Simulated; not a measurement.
The Po⁷²⁺ ion; electrons: [Ne] 3s2. Theory: scalar-relativistic Kohn-Sham, BLYP, spin-polarised, spherical densities, finite nucleus (computed with the in-house radial solver).

```
Z 84
configuration [Ne] 3s2
relativity scalar-relativistic
functional b88,lyp
spin polarised
nucleus finite rms 5.5628 fm
c 137.035999084
```

Wanted: the number of electrons inside radius r (solid) and the radial density 4πr²ρ (dashed).

The count levels off at 12 electrons. Half of them lie within 0.0551 bohr, 90 % within 0.147 bohr and 99 % within 0.244 bohr. The radial density has a minimum at 0.0217 bohr, where the count stands at 2.0; this parts the shells that the density resolves.

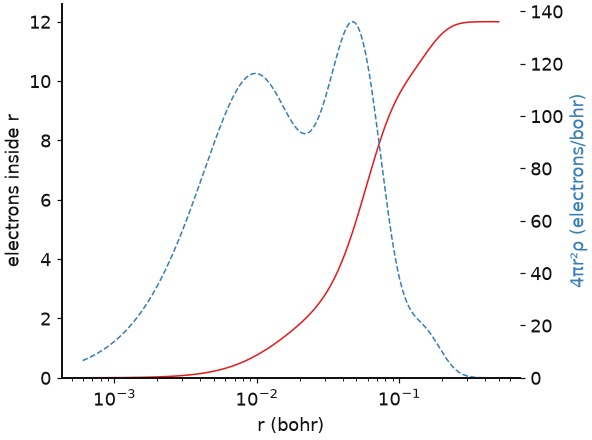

Time and hardware: the run behind this took 0.1 s (wall time) on one thread (processor not recorded).
